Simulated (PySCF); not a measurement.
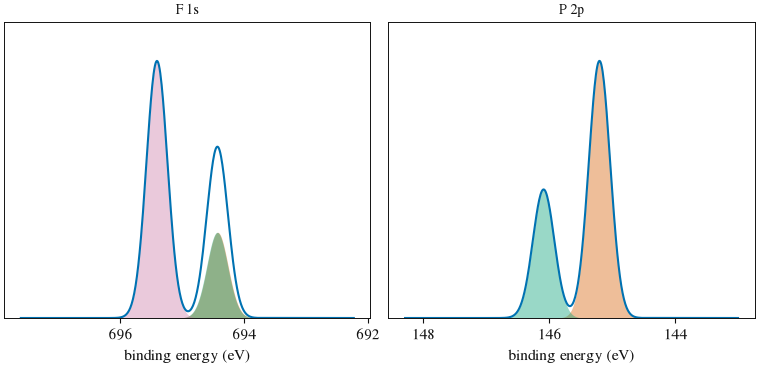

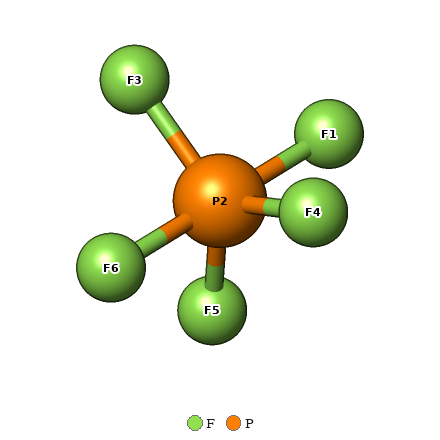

Simulated XPS of PF₅, SMILES F[P](F)(F)(F)F. Vertical core-electron binding energies by ΔSCF (SCAN, pcX-1 on the ionised atom, pcseg-1 elsewhere, spin-free X2C; PySCF, at a PBE0-D3(BJ)/def2-SVP geometry (no frequency check)), gas phase, against the vacuum level. One atom of each kind was ionised; within a panel, areas follow the number of like atoms and 2j + 1 (2p levels are split by first-order spin-orbit coupling, an approximation), each panel is scaled alone, Gaussians of 0.4 eV full width. Only the regions named are shown. Lines closer than the width merge in the curve.

Question: Assign the components.

Answer:
```csv
level,atoms,binding energy (eV)
F 1s,"F3, F4, F5",695.4
F 1s,F6,694.4
F 1s,F1,694.4
P 2p1/2,P2,146.1
P 2p3/2,P2,145.2
```

Question: How large is the chemical shift across the F 1s region?

Answer: 1.0 eV, from F1 at 694.4 eV to F3, F4, F5 at 695.4 eV.

The PySCF run behind this (6 atoms in its input) took 18 s of wall time on one thread of Arm Neoverse N1, with a peak memory of 0.36 GiB. The host was shared with other jobs, which can slow a run.
